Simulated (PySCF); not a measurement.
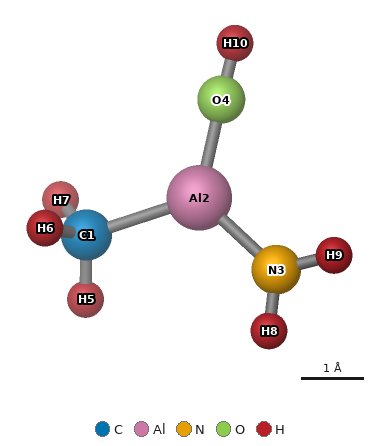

Fig. 1: The input geometry (ball-and-stick view, seen at a tilt; atoms are numbered from 1 in the order of the input). Sticks mark near contacts. Bond lengths as drawn: Al–C 1.99 Å, Al–N 1.78 Å, Al–O 1.65 Å, C–H 1.09 Å, H–N 1.01 Å and H–O 0.95 Å.

**CH6AlNO: geometry relaxation**

The run: geometry relaxation of CH6AlNO, SMILES [CH3][Al]([NH2])[OH]. Method and program: PBE0-D3(BJ)/def2-SVPD geometry optimisation, gas phase (PySCF 2.14.0).

Input:
```
{"job": {"xc": "PBE0", "basis": "def2-SVPD", "d3": "d3bj", "grid": 2, "kind": "geom"}, "charge": 0, "multiplicity": 1}
C     -0.025521    -0.795265     1.424537
Al    -0.090274     0.356613    -0.199721
N      0.437630    -0.266754    -1.785581
O     -0.621210     1.908818    -0.071048
H     -0.017222    -1.853262     1.164556
H      0.873484    -0.602787     2.012105
H     -0.877486    -0.616824     2.082411
H      0.778135    -1.198552    -1.968764
H      0.464927     0.265130    -2.644644
H     -0.922462     2.802883    -0.013852
```

The first line tells a small driver script what to run in PySCF; the rest is the geometry in Å.

Run as:
```bash
OMP_NUM_THREADS=1 python <driver script> task.json out
```

The program's output:
```
step   0  E = -413.72923447  max force = 0.029084
step   1  E = -413.72997987  max force = 0.006093
step   2  E = -413.73066633  max force = 0.004102
step   3  E = -413.73096894  max force = 0.001727
step   4  E = -413.73105937  max force = 0.001716
step   5  E = -413.73119204  max force = 0.002664
step   6  E = -413.73163918  max force = 0.005858
step   7  E = -413.72010921  max force = 0.031394
step   8  E = -413.73120161  max force = 0.013770
step   9  E = -413.73269225  max force = 0.007006
step  10  E = -413.73364085  max force = 0.005915
step  11  E = -413.73531166  max force = 0.003567
step  12  E = -413.73551992  max force = 0.001772
step  13  E = -413.73558900  max force = 0.000918
step  14  E = -413.73559691  max force = 0.000258
optimisation converged
```

Trajectory as extended XYZ (Å, eV, eV/Å), 15 frames, from step=0 to step=14:
```
10
Properties=species:S:1:pos:R:3:forces:R:3 step=0 energy=-11258.14591
C    -0.0255   -0.7953    1.4245   -0.0440   0.5000  -0.8229
Al   -0.0903    0.3566   -0.1997    0.4185  -1.4955   0.4462
N     0.4376   -0.2667   -1.7856   -0.0128   0.1163  -0.0026
O    -0.6212    1.9088   -0.0711   -0.3685   1.0976   0.0470
H    -0.0172   -1.8533    1.1646    0.0028  -0.3934  -0.0863
H     0.8735   -0.6028    2.0121    0.3140   0.0984   0.1723
H    -0.8775   -0.6168    2.0824   -0.2724   0.0832   0.1612
H     0.7781   -1.1986   -1.9688    0.0177  -0.1448   0.1071
H     0.4649    0.2651   -2.6446   -0.0492   0.1044   0.0101
H    -0.9225    2.8029   -0.0138   -0.0060   0.0339  -0.0322
10
Properties=species:S:1:pos:R:3:forces:R:3 step=1 energy=-11258.16619
C    -0.6689   -1.0337    1.0462    0.2811   0.0510   0.3133
Al   -0.0048    0.3795   -0.1096   -0.2474   0.0629  -0.2822
N     1.1665    0.0050   -1.3951    0.0121  -0.0583   0.0430
O    -0.5187    1.9790    0.0317   -0.0037  -0.1512   0.0858
H    -0.6683   -2.0429    0.6073    0.0178   0.0746  -0.0995
H     0.0532   -1.0648    1.8863   -0.1460  -0.1221   0.0399
H    -1.6569   -0.8506    1.4939    0.0197   0.0683  -0.0701
H     1.5714   -0.9109   -1.5351   -0.0043  -0.0060  -0.0460
H     1.5020    0.6515   -2.0953    0.0527   0.0331   0.0311
H    -0.7745    2.8883    0.0679    0.0182   0.0477  -0.0154
10
Properties=species:S:1:pos:R:3:forces:R:3 step=2 energy=-11258.18487
C    -0.6600   -1.0285    1.0590    0.2033   0.0360   0.2109
Al   -0.0244    0.3701   -0.1300   -0.0348   0.0243  -0.1210
N     1.1640    0.0003   -1.4026    0.0069  -0.0367  -0.0067
O    -0.5280    1.9688    0.0286   -0.0614  -0.0427   0.0638
H    -0.6630   -2.0315    0.6083   -0.0183   0.0097  -0.0669
H     0.0446   -1.0756    1.9107   -0.0765  -0.0494  -0.0082
H    -1.6516   -0.8350    1.4916   -0.0360   0.0271  -0.0547
H     1.5713   -0.9118   -1.5604   -0.0314  -0.0084  -0.0056
H     1.5205    0.6619   -2.0785    0.0220   0.0336   0.0218
H    -0.7724    2.8816    0.0714    0.0262   0.0064  -0.0333
10
Properties=species:S:1:pos:R:3:forces:R:3 step=3 energy=-11258.19310
C    -0.6437   -1.0233    1.0739    0.0512   0.0083   0.0476
Al   -0.0274    0.3670   -0.1364    0.0797   0.0076  -0.0019
N     1.1614   -0.0015   -1.4086   -0.0082   0.0005  -0.0204
O    -0.5378    1.9615    0.0298   -0.0888   0.0059   0.0656
H    -0.6533   -2.0171    0.6015   -0.0199  -0.0112  -0.0124
H     0.0344   -1.0934    1.9414   -0.0073  -0.0017  -0.0087
H    -1.6468   -0.8210    1.4763   -0.0283  -0.0039  -0.0263
H     1.5492   -0.9192   -1.5824   -0.0099   0.0015  -0.0095
H     1.5408    0.6708   -2.0619    0.0002  -0.0121   0.0148
H    -0.7759    2.8764    0.0646    0.0315   0.0050  -0.0487
10
Properties=species:S:1:pos:R:3:forces:R:3 step=4 energy=-11258.19556
C    -0.6354   -1.0220    1.0821   -0.0108   0.0016  -0.0209
Al   -0.0190    0.3684   -0.1293    0.0788  -0.0025   0.0016
N     1.1606   -0.0016   -1.4098   -0.0108   0.0029  -0.0091
O    -0.5427    1.9591    0.0343   -0.0882  -0.0020   0.0847
H    -0.6478   -2.0110    0.5984   -0.0039  -0.0089   0.0069
H     0.0267   -1.1040    1.9592    0.0085   0.0079   0.0007
H    -1.6464   -0.8169    1.4643   -0.0104  -0.0061  -0.0048
H     1.5365   -0.9213   -1.5977   -0.0031  -0.0016   0.0031
H     1.5461    0.6742   -2.0556   -0.0006  -0.0016  -0.0045
H    -0.7776    2.8754    0.0522    0.0407   0.0104  -0.0577
10
Properties=species:S:1:pos:R:3:forces:R:3 step=5 energy=-11258.19917
C    -0.6247   -1.0221    1.0924   -0.0739  -0.0076  -0.0874
Al   -0.0037    0.3714   -0.1137    0.0511  -0.0032  -0.0321
N     1.1582    0.0015   -1.4105   -0.0063   0.0057   0.0064
O    -0.5515    1.9555    0.0467   -0.0965  -0.0201   0.1370
H    -0.6367   -2.0050    0.5947    0.0198  -0.0027   0.0258
H     0.0135   -1.1186    1.9841    0.0187   0.0166   0.0121
H    -1.6470   -0.8155    1.4448    0.0152  -0.0042   0.0234
H     1.5158   -0.9220   -1.6146    0.0147   0.0003   0.0086
H     1.5487    0.6799   -2.0502   -0.0049  -0.0043  -0.0158
H    -0.7717    2.8753    0.0244    0.0621   0.0195  -0.0781
10
Properties=species:S:1:pos:R:3:forces:R:3 step=6 energy=-11258.21134
C    -0.5965   -1.0235    1.1191   -0.2280  -0.0229  -0.2685
Al    0.0335    0.3837   -0.0670    0.0036  -0.0915  -0.1326
N     1.1448    0.0133   -1.4080    0.0113   0.0214   0.0396
O    -0.5851    1.9454    0.0959   -0.1423  -0.0150   0.3012
H    -0.5954   -1.9888    0.5840    0.0807   0.0102   0.0754
H    -0.0279   -1.1555    2.0487    0.0428   0.0407   0.0461
H    -1.6468   -0.8190    1.3864    0.0690  -0.0002   0.1086
H     1.4568   -0.9167   -1.6527    0.0515  -0.0011   0.0295
H     1.5466    0.6956   -2.0358   -0.0104   0.0042  -0.0519
H    -0.7292    2.8657   -0.0725    0.1219   0.0543  -0.1474
10
Properties=species:S:1:pos:R:3:forces:R:3 step=7 energy=-11257.89760
C    -0.4994   -0.9779    1.2012   -0.4828  -0.1114  -1.2311
Al    0.1433    0.4955    0.1053   -0.3218  -1.6144   0.3814
N     1.0611    0.0808   -1.3670    0.0989   0.4373   0.0908
O    -0.7548    1.9356    0.2893    0.3212   0.2604   0.1427
H    -0.4028   -1.8554    0.5274    0.3111  -0.0747   0.3450
H    -0.2051   -1.2506    2.2109    0.0694   0.0542   0.2534
H    -1.5927   -0.7951    1.1331    0.1092   0.0586   0.5401
H     1.1996   -0.8654   -1.6942    0.1150  -0.0370   0.1069
H     1.5040    0.7364   -1.9930    0.0201  -0.0005  -0.1847
H    -0.4522    2.4964   -0.4150   -0.2403   1.0274  -0.4444
10
Properties=species:S:1:pos:R:3:forces:R:3 step=8 energy=-11258.19944
C    -0.5459   -1.0139    1.1663   -0.4381  -0.0631  -0.7081
Al    0.0954    0.4257    0.0261   -0.0975  -0.6696  -0.1179
N     1.1063    0.0488   -1.3926    0.0452   0.1452   0.0865
O    -0.6681    1.9320    0.2067   -0.0620   0.2309   0.3559
H    -0.5034   -1.9396    0.5602    0.1941   0.0024   0.1980
H    -0.1170   -1.2152    2.1502    0.0696   0.0649   0.1374
H    -1.6312   -0.8188    1.2642    0.1287   0.0183   0.3086
H     1.3320   -0.8894   -1.6935    0.1029  -0.0151   0.0633
H     1.5256    0.7266   -2.0124   -0.0047   0.0093  -0.1175
H    -0.5929    2.7442   -0.2770    0.0619   0.2768  -0.2062
10
Properties=species:S:1:pos:R:3:forces:R:3 step=9 energy=-11258.24000
C    -0.5807   -1.0277    1.1403   -0.2752  -0.0583  -0.3602
Al    0.0624    0.3938   -0.0205   -0.0976  -0.1630  -0.2115
N     1.1263    0.0397   -1.4051    0.0245   0.0220   0.0830
O    -0.6245    1.9374    0.1589   -0.1178   0.0871   0.3513
H    -0.5495   -1.9844    0.5881    0.1095   0.0297   0.1079
H    -0.0754   -1.1749    2.1020    0.0455   0.0580   0.0596
H    -1.6507   -0.8330    1.3337    0.1028   0.0085   0.1556
H     1.4019   -0.8936   -1.6792    0.0858  -0.0046   0.0295
H     1.5324    0.7235   -2.0280   -0.0162   0.0085  -0.0646
H    -0.6413    2.8195   -0.1923    0.1386   0.0120  -0.1505
10
Properties=species:S:1:pos:R:3:forces:R:3 step=10 energy=-11258.26581
C    -0.5966   -1.0359    1.1321   -0.1923  -0.0608  -0.2297
Al    0.0445    0.3834   -0.0305   -0.1150  -0.0128  -0.2127
N     1.1243    0.0483   -1.4075    0.0270  -0.0205   0.0741
O    -0.6239    1.9400    0.1677   -0.0959   0.0159   0.3042
H    -0.5554   -2.0060    0.6064    0.0757   0.0414   0.0730
H    -0.0703   -1.1532    2.0887    0.0295   0.0493   0.0386
H    -1.6620   -0.8478    1.3513    0.0861   0.0042   0.1030
H     1.4273   -0.8794   -1.6723    0.0652  -0.0022   0.0243
H     1.5185    0.7359   -2.0338   -0.0137   0.0228  -0.0472
H    -0.6055    2.8151   -0.2040    0.1335  -0.0372  -0.1277
10
Properties=species:S:1:pos:R:3:forces:R:3 step=11 energy=-11258.31128
C    -0.6472   -1.0599    1.1101    0.0561  -0.0190   0.0807
Al   -0.0335    0.3609   -0.0592   -0.1566   0.1223   0.0541
N     1.0962    0.0982   -1.4112    0.0451  -0.0354   0.0032
O    -0.6475    1.9530    0.2443    0.1557  -0.1834  -0.1421
H    -0.5476   -2.0651    0.6739   -0.0117   0.0115  -0.0231
H    -0.0761   -1.0627    2.0537   -0.0097   0.0035  -0.0137
H    -1.7017   -0.9075    1.3875   -0.0042  -0.0138  -0.0220
H     1.4925   -0.8037   -1.6428   -0.0120   0.0049   0.0007
H     1.4528    0.8002   -2.0454   -0.0098   0.0172   0.0070
H    -0.3871    2.6869   -0.3128   -0.0529   0.0922   0.0551
10
Properties=species:S:1:pos:R:3:forces:R:3 step=12 energy=-11258.31694
C    -0.6397   -1.0578    1.1061   -0.0042   0.0254   0.0284
Al   -0.0371    0.3630   -0.0707   -0.0043   0.0911  -0.0385
N     1.1034    0.0731   -1.4079    0.0391  -0.0158  -0.0143
O    -0.6330    1.9522    0.2126   -0.0398  -0.0496   0.0528
H    -0.5516   -2.0569    0.6541    0.0064   0.0000  -0.0165
H    -0.0565   -1.0723    2.0410   -0.0029   0.0034  -0.0016
H    -1.6912   -0.9061    1.3937   -0.0110  -0.0139   0.0065
H     1.4939   -0.8324   -1.6343   -0.0115   0.0011   0.0057
H     1.4679    0.7716   -2.0418   -0.0106   0.0060   0.0039
H    -0.4551    2.7659   -0.2548    0.0387  -0.0478  -0.0264
10
Properties=species:S:1:pos:R:3:forces:R:3 step=13 energy=-11258.31882
C    -0.6411   -1.0574    1.1082   -0.0057   0.0102   0.0157
Al   -0.0390    0.3636   -0.0690   -0.0111   0.0472  -0.0097
N     1.1010    0.0794   -1.4086    0.0191  -0.0100   0.0046
O    -0.6372    1.9520    0.2215   -0.0074  -0.0302   0.0046
H    -0.5460   -2.0566    0.6573    0.0034   0.0019  -0.0075
H    -0.0620   -1.0679    2.0458   -0.0002   0.0032  -0.0017
H    -1.6949   -0.9111    1.3915    0.0003  -0.0109  -0.0013
H     1.4902   -0.8264   -1.6361   -0.0040   0.0005  -0.0025
H     1.4639    0.7789   -2.0421   -0.0066   0.0014   0.0013
H    -0.4339    2.7457   -0.2704    0.0122  -0.0134  -0.0035
10
Properties=species:S:1:pos:R:3:forces:R:3 step=14 energy=-11258.31904
C    -0.6414   -1.0567    1.1085   -0.0055   0.0052   0.0072
Al   -0.0415    0.3656   -0.0685   -0.0045   0.0066   0.0039
N     1.0993    0.0803   -1.4073    0.0100   0.0001   0.0057
O    -0.6386    1.9537    0.2248    0.0011  -0.0123  -0.0133
H    -0.5400   -2.0551    0.6568    0.0038   0.0013  -0.0031
H    -0.0637   -1.0644    2.0469   -0.0003   0.0018  -0.0003
H    -1.6966   -0.9169    1.3899    0.0004  -0.0071  -0.0012
H     1.4871   -0.8257   -1.6361   -0.0041  -0.0012  -0.0006
H     1.4611    0.7796   -2.0416   -0.0023   0.0027  -0.0026
H    -0.4247    2.7399   -0.2752    0.0014   0.0030   0.0043
```

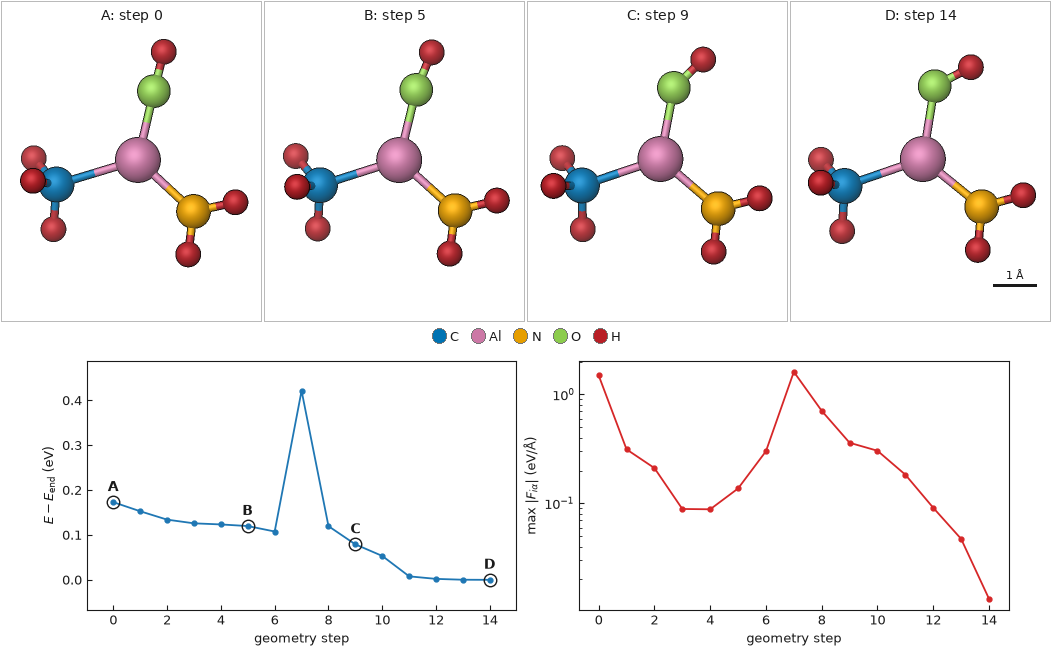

Fig. 2: Frames of the relaxation (ball-and-stick view, seen on its broad side) above the curves, on which the letters mark them (steps are counted from 0).

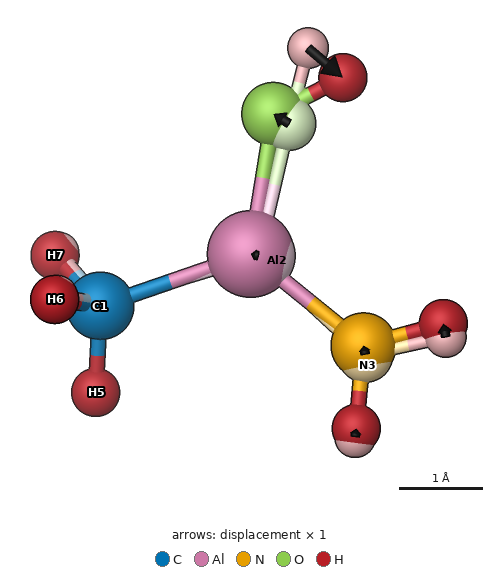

Fig. 3: Start (faint) and end (solid) with the displacements as black arrows, at true length (ball-and-stick view, seen on its broad side). The two geometries are laid on each other by the best rigid fit. Over 14 geometry steps the energy falls by 0.173 eV. The largest force component goes from 1.5 to 0.013 eV/Å. H10 moves most after the best rigid fit: 0.56 Å. By element the largest moves are H 0.56 Å, O 0.23 Å, N 0.11 Å, Al 0.10 Å, C 0.04 Å. Distances before and after: Al2–O4 1.646 → 1.722 Å, C1–Al2 1.992 → 1.941 Å, C1–H5 1.089 → 1.100 Å, O4–H10 0.945 → 0.956 Å. Among the angles that change: Al2–O4–H10 179.0° → 126.3°. (Atoms are counted from 1 in the order of the input.)

Key numbers:

| quantity | value |
| --- | --- |
| outcome | converged |
| total energy | −413.735597 hartree |
| dipole moment | 1.78 D |
| point group | C1 |
| hardware | 1 CPU thread, shared host |
| wall time | 2.9 min |
| peak memory | 0.58 GiB |

Hardware: one thread of Arm Neoverse N1. The machine was shared with other jobs.
